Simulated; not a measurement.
Single-point calculation, with input and output: GaHF

The run: single-point calculation of GaHF, multiplicity 2. Method and program: r2SCAN/def2-TZVP, UKS.

The geometry was optimised with PBE0/def2-SVP.

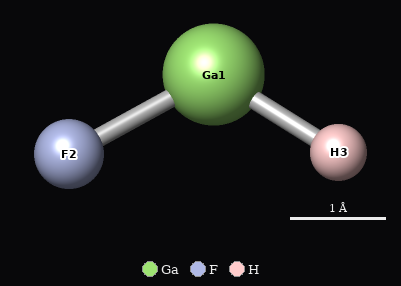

**Figure 1.** The input geometry (ball-and-stick view, seen at a tilt; atoms are numbered from 1 in the order of the input). Sticks mark near contacts.

### Summary

```json
{"quantity": "outcome", "value": "converged"}
{"quantity": "total energy", "value": "−2025.287530 hartree"}
{"quantity": "basis functions", "value": "85"}
{"quantity": "⟨S²⟩", "value": "0.758"}
{"quantity": "SCF solution under orbital rotations", "value": "stable"}
{"quantity": "hardware", "value": "1 thread of Arm Neoverse V1, 24 GiB of memory available, shared host"}
{"quantity": "wall time", "value": "4.8 s"}
{"quantity": "peak memory", "value": "0.15 GiB"}
```

### Input file
```yaml
crystal:
  periodic: [false, false, false]
  atoms:
    - {symbol: Ga, position_ang: [-0.234150, 0.464792, -0.312404]}
    - {symbol: F, position_ang: [-1.732323, -0.028752, -1.105155]}
    - {symbol: H, position_ang: [0.161273, 2.012159, -0.546141]}
basis:
  gaussian:
    orbitals: def2-TZVP
magnetization:
  spin_polarized: true
  initial_magnetization: 1
hamiltonian:
  xc: r2scan
```

Command:
```bash
dft run in.yaml --threads 1 --pin off --max-ram 3480MiB --events-out events.jsonl --progress --plain --runs-dir runs
```

### What the program printed
```
Functional definition: r2SCAN
  name "r2SCAN"
  parameter k0 = 0.174
  parameter k1 = 0.065
  parameter a1 = 4.9479
  exchange = r2scan_x(k0 = k0, k1 = k1, a1 = a1)
  correlation = r2scan_c
568 factors; their error is unknown
mean field evaluation 1: about -55107.6505 eV, gradient 3.3e1 eV
mean field evaluation 2: about -55056.6642 eV, gradient 1.2e2 eV
mean field evaluation 4: about -55110.7432 eV, gradient 8.5e0 eV
mean field evaluation 8: about -55110.8811 eV, gradient 1.1e-1 eV
mean field evaluation 16: about -55110.8812 eV, gradient 7.0e-5 eV
mean field -55110.88122103 eV, -2025.2875293760 hartree, gradient 7.0e-5 eV, S^2 0.757593; 0 other end points of the search recorded, 0 dependent functions left out
reference -55110.88123323 eV, -2025.2875298242 hartree; 21, 20 occupied and 64, 65 virtual orbitals, 568 factors
Total energy: -55110.88123323 eV, -2025.2875298242 hartree
```
